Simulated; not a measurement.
# Atoms in PtSe₂

PtSe₂ in the cubic space group Fm3̄m; a = 6.199 Å. The picture shows the structure after relaxing cell and atoms with PBEsol.

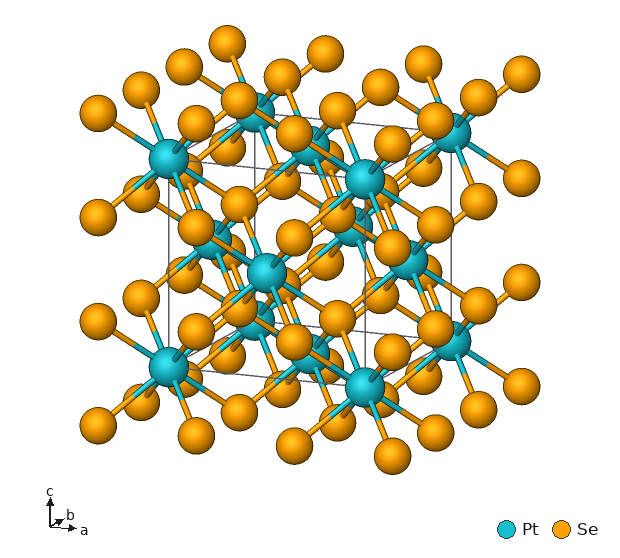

The frame is the conventional cell. Atoms beyond the cell are drawn where they complete the neighbours of those inside.

## Questions

1. By how many Se atoms is Pt surrounded, and in which shape?
2. And seen from Se: to which atoms is it bound?
3. Which formula do these two numbers give?

## Answers

1. Eight Se, at the corners of a regular cube, 2.68 Å away.
2. To four Pt.
3. Each Pt has 8 bonds to Se and each Se has 4 to Pt, so there are 8/4 = 2 Se for each Pt: PtSe₂.

The structure was constructed for the calculation and doesn't come from an experiment.

Run time: 7.7 s on 4 threads of Arm Neoverse V1, shared host (cell relaxation, PBEsol, PtSe2, 3 atoms, k-mesh 12×12×12, cutoff 420 eV).
